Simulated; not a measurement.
Geometry relaxation of BH$_{5}$O$_{3}$

System: BH$_{5}$O$_{3}$.
Method: RKS B3LYP-D4/def2-SVP.

The input holds or restrains some coordinates. It belongs to a series of runs on one base structure; here: pulled along the bonds that form and break, towards end B.

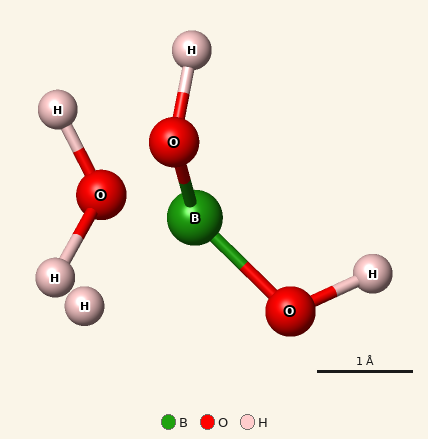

Figure 1. The input geometry (ball-and-stick view, seen at a tilt).

## Input file
```yaml
crystal:
  periodic: [false, false, false]
  atoms:
    - { symbol: B, position_ang: [0.0, 0.0, 0.0] }
    - { symbol: O, position_ang: [0.0, 0.0, 1.76] }
    - { symbol: H, position_ang: [-0.9095, -0.2814, 2.0971] }
    - { symbol: O, position_ang: [1.2211, 0.0, -0.705] }
    - { symbol: H, position_ang: [1.5209, -0.9519, -0.8599] }
    - { symbol: O, position_ang: [-1.2211, 0.0, -0.705] }
    - { symbol: H, position_ang: [-1.7308, -0.8467, -0.4965] }
    - { symbol: H, position_ang: [0.0668, 1.4124, 0.4698] }
    - { symbol: H, position_ang: [0.0544, 1.1498, 1.3187] }
basis:
  gaussian: { orbitals: def2-SVP }
hamiltonian:
  xc: b3lyp
  dispersion: d4
relax:
  f_tol: 0.15
  max_steps: 25
  restrain:
    - { distance: [0, 7], at: 1.19, k: 30.0 }
    - { distance: [8, 1], at: 1.01, k: 30.0 }
    - { distance: [0, 1], at: 2.61, k: 30.0 }
    - { distance: [8, 7], at: 1.86, k: 30.0 }
```

Launched with:
```bash
dft run input.yaml --threads 1 --pin off --max-ram 2048MiB --backend cpu --events-out ev --progress --plain --runs-dir out
```

## What the program printed
```
The last accepted step is kept in [file] (removed where the run ends without a failure and the disk answers)
Engine: dft, aarch64-unknown-linux-gnu
Functional definition: B3LYP
  parameter a0 = 0.2
  parameter ax = 0.72
  parameter ac = 0.81
  exchange = (1 - a0 - ax)*slater_x + ax*b88_x + a0*exact_x
  correlation = (1 - ac)*vwn_rpa_c + ac*lyp_c
863 factors; integrals over basis functions are off by at most 4.2e-4 eV
mean field evaluation 1: about -6883.9575 eV, gradient 7.4e1 eV
mean field evaluation 2: about -6868.0746 eV, gradient 1.2e2 eV
mean field evaluation 4: about -6893.4407 eV, gradient 4.2e0 eV
mean field evaluation 8: about -6893.5153 eV, gradient 4.1e-2 eV
mean field -6893.51532933 eV, -253.3320157604 hartree, gradient 2.2e-5 eV, S^2 0.000000; 0 other end points of the search recorded, 0 dependent functions left out
the calculation of the forces begins
reference -6893.51554555 eV, -253.3320237064 hartree; 17, 17 occupied and 64, 64 virtual orbitals, 863 factors
relax step   1: F+E_penalty+E_count = -6893.69290629 eV  Δ(F+E_penalty+E_count) = +0.000e0 eV  max|allowed force component| = 3.850e0 eV/Å  E_restraint = 27.08387916 eV  max|allowed force component, restraints' pulls added| = 3.249e1 eV/Å  Δτ_max = 0.0000 Å  (26 SCF iters, accepted)
  distance B 0 - H 7 = 1.4900 Å
  distance H 8 - O 1 = 1.2328 Å
  distance B 0 - O 1 = 1.7600 Å
  distance H 8 - H 7 = 0.8887 Å
these checks for a lower state are left out or cut short: starts, cluster_reference, orbital_swaps, neighbouring_geometries, increment
864 factors; integrals over basis functions are off by at most 1.1e-3 eV
mean field evaluation 16: about -6892.8379 eV, gradient 1.5e1 eV
mean field -6894.15941016 eV, -253.3556852945 hartree, gradient 6.2e-6 eV, S^2 0.000000; 0 other end points of the search recorded, 0 dependent functions left out
the calculation of the forces begins
reference -6894.15962560 eV, -253.3556932115 hartree; 17, 17 occupied and 64, 64 virtual orbitals, 864 factors
relax step   2: F+E_penalty+E_count = -6894.33672219 eV  Δ(F+E_penalty+E_count) = -6.438e-1 eV  max|allowed force component| = 4.905e0 eV/Å  E_restraint = 11.82701946 eV  max|allowed force component, restraints' pulls added| = 1.956e1 eV/Å  Δτ_max = 0.1949 Å  (35 SCF iters, accepted)
  distance B 0 - H 7 = 1.3847 Å
  distance H 8 - O 1 = 1.1572 Å
  distance B 0 - O 1 = 2.0100 Å
  distance H 8 - H 7 = 1.2526 Å
these checks for a lower state are left out or cut short: starts, cluster_reference, orbital_swaps, neighbouring_geometries, increment
864 factors; integrals over basis functions are off by at most 7.6e-4 eV
mean field -6895.25347446 eV, -253.3958914157 hartree, gradient 2.6e-5 eV, S^2 0.000000; 0 other end points of the search recorded, 0 dependent functions left out
the calculation of the forces begins
reference -6895.25368581 eV, -253.3958991826 hartree; 17, 17 occupied and 64, 64 virtual orbitals, 864 factors
relax step   3: F+E_penalty+E_count = -6895.42162094 eV  Δ(F+E_penalty+E_count) = -1.085e0 eV  max|allowed force component| = 3.697e0 eV/Å  E_restraint = 2.81495188 eV  max|allowed force component, restraints' pulls added| = 9.542e0 eV/Å  Δτ_max = 0.1948 Å  (34 SCF iters, accepted)
  distance B 0 - H 7 = 1.2532 Å
  distance H 8 - O 1 = 1.0270 Å
  distance B 0 - O 1 = 2.2896 Å
  distance H 8 - H 7 = 1.5759 Å
these checks for a lower state are left out or cut short: starts, cluster_reference, orbital_swaps, neighbouring_geometries, increment
863 factors; integrals over basis functions are off by at most 8.2e-4 eV
mean field evaluation 32: about -6895.0595 eV, gradient 1.4e1 eV
mean field -6895.79064047 eV, -253.4156319025 hartree, gradient 2.5e-5 eV, S^2 0.000000; 0 other end points of the search recorded, 0 dependent functions left out
the calculation of the forces begins
reference -6895.79084648 eV, -253.4156394734 hartree; 17, 17 occupied and 64, 64 virtual orbitals, 863 factors
relax step   4: F+E_penalty+E_count = -6895.95293155 eV  Δ(F+E_penalty+E_count) = -5.313e-1 eV  max|allowed force component| = 8.630e-1 eV/Å  E_restraint = 0.12206869 eV  max|allowed force component, restraints' pulls added| = 2.509e0 eV/Å  Δτ_max = 0.1926 Å  (34 SCF iters, accepted)
  distance B 0 - H 7 = 1.1839 Å
  distance H 8 - O 1 = 0.9621 Å
  distance B 0 - O 1 = 2.5509 Å
  distance H 8 - H 7 = 1.8119 Å
these checks for a lower state are left out or cut short: starts, cluster_reference, orbital_swaps, neighbouring_geometries, increment
863 factors; integrals over basis functions are off by at most 8.4e-4 eV
mean field -6896.08827083 eV, -253.4265696165 hartree, gradient 1.8e-5 eV, S^2 0.000000; 0 other end points of the search recorded, 0 dependent functions left out
the calculation of the forces begins
reference -6896.08848104 eV, -253.4265773416 hartree; 17, 17 occupied and 64, 64 virtual orbitals, 863 factors
relax step   5: F+E_penalty+E_count = -6896.25220632 eV  Δ(F+E_penalty+E_count) = -2.993e-1 eV  max|allowed force component| = 7.837e-1 eV/Å  E_restraint = 0.02786418 eV  max|allowed force component, restraints' pulls added| = 7.837e-1 eV/Å  Δτ_max = 0.1991 Å  (28 SCF iters, accepted)
  distance B 0 - H 7 = 1.2103 Å
  distance H 8 - O 1 = 0.9790 Å
  distance B 0 - O 1 = 2.6217 Å
  distance H 8 - H 7 = 1.8787 Å
these checks for a lower state are left out or cut short: starts, cluster_reference, orbital_swaps, neighbouring_geometries, increment
863 factors; integrals over basis functions are off by at most 8.1e-4 eV
mean field -6896.21916895 eV, -253.4313800335 hartree, gradient 2.7e-5 eV, S^2 0.000000; 0 other end points of the search recorded, 0 dependent functions left out
the calculation of the forces begins
reference -6896.21937821 eV, -253.4313877240 hartree; 17, 17 occupied and 64, 64 virtual orbitals, 863 factors
relax step   6: F+E_penalty+E_count = -6896.38464942 eV  Δ(F+E_penalty+E_count) = -1.324e-1 eV  max|allowed force component| = 7.914e-1 eV/Å  E_restraint = 0.01811105 eV  max|allowed force component, restraints' pulls added| = 8.055e-1 eV/Å  Δτ_max = 0.2000 Å  (34 SCF iters, accepted)
  distance B 0 - H 7 = 1.2054 Å
  distance H 8 - O 1 = 0.9868 Å
  distance B 0 - O 1 = 2.6160 Å
  distance H 8 - H 7 = 1.8798 Å
these checks for a lower state are left out or cut short: starts, cluster_reference, orbital_swaps, neighbouring_geometries, increment
863 factors; integrals over basis functions are off by at most 7.8e-4 eV
mean field -6896.23502812 eV, -253.4319628475 hartree, gradient 2.0e-5 eV, S^2 0.000000; 0 other end points of the search recorded, 0 dependent functions left out
the calculation of the forces begins
reference -6896.23523707 eV, -253.4319705260 hartree; 17, 17 occupied and 64, 64 virtual orbitals, 863 factors
relax step   7: F+E_penalty+E_count = -6896.39909120 eV  Δ(F+E_penalty+E_count) = -1.444e-2 eV  max|allowed force component| = 1.666e0 eV/Å  E_restraint = 0.01180531 eV  max|allowed force component, restraints' pulls added| = 1.666e0 eV/Å  Δτ_max = 0.1931 Å  (28 SCF iters, accepted)
  distance B 0 - H 7 = 1.2057 Å
  distance H 8 - O 1 = 0.9968 Å
  distance B 0 - O 1 = 2.6267 Å
  distance H 8 - H 7 = 1.8694 Å
these checks for a lower state are left out or cut short: starts, cluster_reference, orbital_swaps, neighbouring_geometries, increment
863 factors; integrals over basis functions are off by at most 8.1e-4 eV
mean field evaluation 64: about -6896.3209 eV, gradient 1.8e-1 eV
mean field -6896.32106220 eV, -253.4351245416 hartree, gradient 8.9e-6 eV, S^2 0.000000; 0 other end points of the search recorded, 0 dependent functions left out
the calculation of the forces begins
reference -6896.32126861 eV, -253.4351321269 hartree; 17, 17 occupied and 64, 64 virtual orbitals, 863 factors
relax step   8: F+E_penalty+E_count = -6896.48592046 eV  Δ(F+E_penalty+E_count) = -8.683e-2 eV  max|allowed force component| = 7.378e-1 eV/Å  E_restraint = 0.01049696 eV  max|allowed force component, restraints' pulls added| = 8.514e-2 eV/Å  Δτ_max = 0.0769 Å  (29 SCF iters, accepted)
```

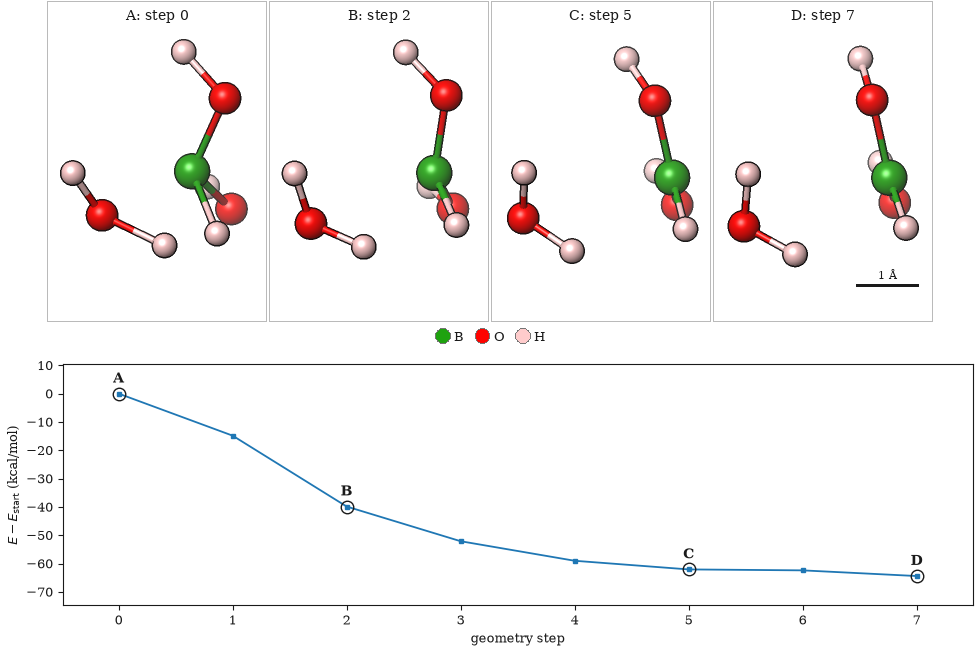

Figure 2. Frames of the restrained relaxation (ball-and-stick view, seen at a tilt) above the curves, on which the letters mark them (the first geometry is step 0 here and step 1 in the log).

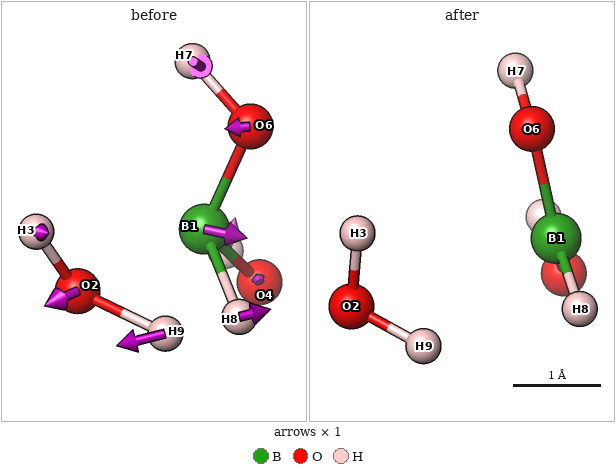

Figure 3. Before (left) and after (right) the restrained relaxation, at one scale (ball-and-stick view, seen at a tilt). The pink arrows give the displacements, at true length. H9 moves most after the best rigid fit: 0.59 Å. By element the largest moves are H 0.59 Å, B 0.53 Å, O 0.50 Å. Distances before and after: B1–H8 1.490 → 1.197 Å, O2–H9 1.233 → 0.985 Å, B1–O4 1.410 → 1.357 Å, B1–O6 1.410 → 1.367 Å. Among the angles that change: O4–B1–H8 96.8° → 116.6°, O6–B1–H8 101.3° → 116.0°, H3–O2–H9 114.8° → 101.6°. The energy falls by 64.4 kcal/mol in 7 geometry steps. Largest force component: 3.8 eV/Å at the start, 0.74 eV/Å at the end. (Atoms are counted from 1 in the order of the input.)

```
  distance B 0 - H 7 = 1.1974 Å
  distance H 8 - O 1 = 0.9854 Å
  distance B 0 - O 1 = 2.6127 Å
  distance H 8 - H 7 = 1.8659 Å
863 factors; integrals over basis functions are off by at most 8.1e-4 eV
mean field -6896.32106220 eV, -253.4351245416 hartree, gradient 8.9e-6 eV, S^2 0.000000; 1 other end points of the search recorded, 0 dependent functions left out
the calculation of the forces begins
reference -6896.32126861 eV, -253.4351321269 hartree; 17, 17 occupied and 64, 64 virtual orbitals, 863 factors
Total energy: -6896.48612687 eV, -253.4411905562 hartree
Atom 0 at     0.021224     0.410885    -0.329951 Å, force    -0.002121    -0.209153    -0.113580 eV/Å
Atom 1 at    -0.066713     0.041177     2.254923 Å, force     0.138636     0.672620    -0.197878 eV/Å
Atom 2 at    -1.003176    -0.077578     2.038656 Å, force     0.012528    -0.000554     0.005774 eV/Å
Atom 3 at     1.197691    -0.132119    -0.733977 Å, force    -0.029126    -0.008081    -0.075888 eV/Å
Atom 4 at     1.167022    -1.039051    -1.063784 Å, force    -0.047229     0.000823     0.039128 eV/Å
Atom 5 at    -1.224766    -0.142023    -0.436059 Å, force    -0.014206     0.002816    -0.085140 eV/Å
Atom 6 at    -1.272236    -1.033191    -0.805935 Å, force     0.078214     0.011161     0.021217 eV/Å
Atom 7 at     0.064626     1.529281     0.095453 Å, force     0.005754     0.268150    -0.078187 eV/Å
Atom 8 at     0.118128     0.924818     1.859876 Å, force    -0.142449    -0.737782     0.484555 eV/Å
Dipole moment:    -0.258028    -0.386721    -0.388729 e Å
```

## Trajectory as extended XYZ (Å, eV, eV/Å), 8 frames, from step=1 to step=8
```
9
Properties=species:S:1:pos:R:3:forces:R:3 step=1 energy=-6893.69291
B     0.0000    0.0000    0.0000    0.3969   3.8498   0.0759
O     0.0000    0.0000    1.7600   -1.6022  -3.3917   0.1257
H    -0.9095   -0.2814    2.0971    1.5241   0.4641  -0.4268
O     1.2211    0.0000   -0.7050   -0.4217  -2.9579   1.2065
H     1.5209   -0.9519   -0.8599   -0.3743   1.6843   0.0597
O    -1.2211    0.0000   -0.7050   -0.1330  -2.8560   1.7033
H    -1.7308   -0.8467   -0.4965    0.6285   1.5648  -0.5077
H     0.0668    1.4124    0.4698    0.1720   1.8828  -1.8134
H     0.0544    1.1498    1.3187   -0.1903  -0.2401  -0.4231
9
Properties=species:S:1:pos:R:3:forces:R:3 step=2 energy=-6894.33672
B     0.0039    0.0942   -0.1021    0.6097   4.9054  -0.4102
O     0.0023   -0.0033    1.9056   -0.0332   0.8529  -1.2406
H    -0.9147   -0.2851    2.1056    0.3532   0.6475   0.0753
O     1.2353   -0.0138   -0.7138    0.0857  -2.4737   0.7880
H     1.5165   -0.9487   -0.8586   -0.1748   0.7635  -0.1974
O    -1.2344   -0.0140   -0.7148   -0.5253  -2.3642   1.2143
H    -1.7253   -0.8426   -0.4945    0.3815   0.7348  -0.5113
H     0.0685    1.4249    0.2753   -0.1079  -0.3147  -0.1700
H     0.0496    1.0704    1.4765   -0.5888  -2.7514   0.4519
9
Properties=species:S:1:pos:R:3:forces:R:3 step=3 energy=-6895.42162
B     0.0121    0.2173   -0.2467    0.1113   3.6974  -0.5359
O     0.0115    0.0230    2.0346    0.0293   0.8625  -0.6440
H    -0.9162   -0.2709    2.1094    0.2995   0.6668   0.0232
O     1.2515   -0.0369   -0.7182    0.4230  -1.4297   0.3719
H     1.5131   -0.9528   -0.8616   -0.0733  -0.2538  -0.3519
O    -1.2509   -0.0345   -0.7172   -0.2825  -1.2283   0.6029
H    -1.7197   -0.8467   -0.4966    0.1563  -0.2455  -0.3179
H     0.0653    1.4111    0.1310   -0.1744  -0.1187   0.0308
H     0.0350    0.9726    1.6444   -0.4892  -1.9508   0.8210
9
Properties=species:S:1:pos:R:3:forces:R:3 step=4 energy=-6895.95293
B     0.0132    0.3478   -0.3883    0.2172   0.1905  -0.5358
O     0.0149    0.0210    2.1416   -0.1771  -0.7267   0.2048
H    -0.9169   -0.2529    2.1124    0.2016   0.3056   0.0557
O     1.2774   -0.0698   -0.7166   -0.7346   0.0104   0.3842
H     1.4993   -0.9858   -0.8752   -0.2541  -0.5297  -0.2802
O    -1.2700   -0.0569   -0.7173    0.6761   0.1778   0.3623
H    -1.7011   -0.8804   -0.5005    0.2878  -0.5960  -0.1853
H     0.0606    1.4480    0.0464   -0.1020   0.8630   0.0623
H     0.0244    0.9111    1.7766   -0.1150   0.3049  -0.0680
9
Properties=species:S:1:pos:R:3:forces:R:3 step=5 energy=-6896.25221
B     0.0233    0.4327   -0.4235   -0.0613   0.0105   0.1886
O    -0.0125   -0.0311    2.1566   -0.2722   0.2125  -0.0786
H    -0.9721   -0.1967    2.1757    0.3187   0.1997  -0.0129
O     1.2341   -0.0877   -0.6986    0.5202  -0.3891  -0.0403
H     1.3644   -1.0233   -0.9107   -0.3946   0.1960  -0.0421
O    -1.2252   -0.0566   -0.6590   -0.7571  -0.5626   0.3334
H    -1.5328   -0.9768   -0.5454    0.7837   0.5677  -0.3602
H     0.0655    1.5583    0.0193   -0.0547   0.2010  -0.2862
H     0.0570    0.8634    1.7647   -0.0827  -0.4357   0.2984
9
Properties=species:S:1:pos:R:3:forces:R:3 step=6 energy=-6896.38465
B     0.0336    0.4361   -0.4063   -0.2732  -0.0228   0.4465
O    -0.1080   -0.0528    2.1596    0.0982   0.6174  -0.0207
H    -1.0789   -0.0467    2.0979    0.3070   0.1084  -0.0743
O     1.2221   -0.0730   -0.7845    0.3942  -0.3646  -0.1191
H     1.2940   -1.0117   -1.0050   -0.2368   0.1120  -0.0549
O    -1.2196   -0.0945   -0.4868   -0.3546  -0.4757  -0.0612
H    -1.3707   -1.0528   -0.5813    0.4367   0.5161  -0.1779
H     0.0854    1.5413    0.0720   -0.0504   0.3007  -0.3498
H     0.1439    0.8363    1.8136   -0.3212  -0.7914   0.4113
9
Properties=species:S:1:pos:R:3:forces:R:3 step=7 energy=-6896.39909
B     0.0248    0.4066   -0.3110   -0.2130   0.0878  -0.5580
O    -0.0829    0.0246    2.2856   -0.9164   0.9383  -0.9111
H    -1.0412   -0.0422    2.0216    1.1981   0.0582   0.3797
O     1.1998   -0.1071   -0.7450    0.1733  -0.6104  -0.0700
H     1.2091   -1.0264   -1.0718   -0.1420   0.4980   0.2028
O    -1.2303   -0.1195   -0.4543   -0.1438  -1.6655  -0.3295
H    -1.3036   -1.0726   -0.7613    0.2984   1.6551   0.4742
H     0.0589    1.5443    0.0868    0.0241   0.0576   0.0287
H     0.1672    0.8745    1.8287   -0.2787  -1.0192   0.7832
9
Properties=species:S:1:pos:R:3:forces:R:3 step=8 energy=-6896.48592
B     0.0212    0.4109   -0.3300   -0.0021  -0.2092  -0.1136
O    -0.0667    0.0412    2.2549    0.1386   0.6726  -0.1979
H    -1.0032   -0.0776    2.0387    0.0125  -0.0006   0.0058
O     1.1977   -0.1321   -0.7340   -0.0291  -0.0081  -0.0759
H     1.1670   -1.0391   -1.0638   -0.0472   0.0008   0.0391
O    -1.2248   -0.1420   -0.4361   -0.0142   0.0028  -0.0851
H    -1.2722   -1.0332   -0.8059    0.0782   0.0112   0.0212
H     0.0646    1.5293    0.0955    0.0058   0.2681  -0.0782
H     0.1181    0.9248    1.8599   -0.1424  -0.7378   0.4846
```

## Results in brief

- outcome: converged under the restraints of the input
- total energy: −6896.4861 eV
- mean-field energy: −6896.3213 eV
- largest force (length of the vector) at the end, held atoms and coordinates included: 0.894 eV/Å
- hardware: 1 thread of Arm Neoverse V1, 24 GiB of memory available, shared host
- wall time: 24 s
- peak memory: 0.15 GiB
